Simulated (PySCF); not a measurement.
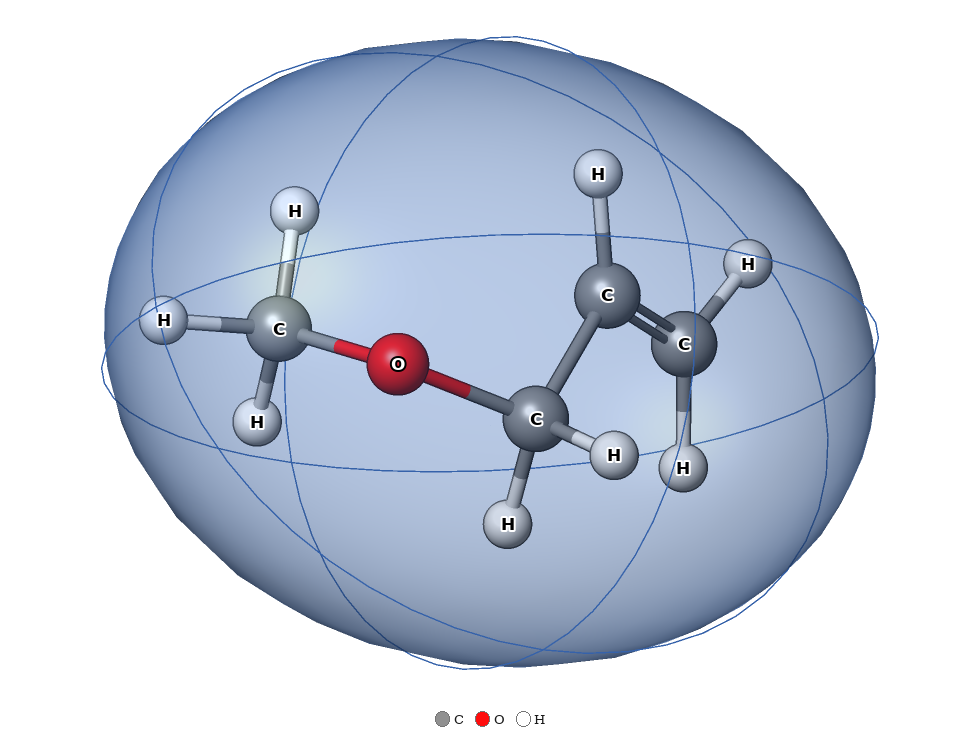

The ellipsoid shows the static dipole polarisability: its half-axes are proportional to the principal values. Geometry: a frame of a GFN2-xTB molecular-dynamics simulation, not a minimum. Method: PBE0/def2-SVPD (PySCF 2.14.0).

**Give the principal values, the mean and the anisotropy.**

Principal values 47.1, 49.1, 68.8 bohr³; mean 55.0 bohr³ (8.15 Å³); anisotropy 20.8 bohr³, so the longest axis is 1.46 times the shortest.

The TDDFT PBE0/def2-SVPD run behind this (13 atoms in its input) took 6.4 s of wall time on one thread of AMD EPYC 9R45, with a peak memory of 0.71 GiB. The host was shared with other jobs, which can slow a run.
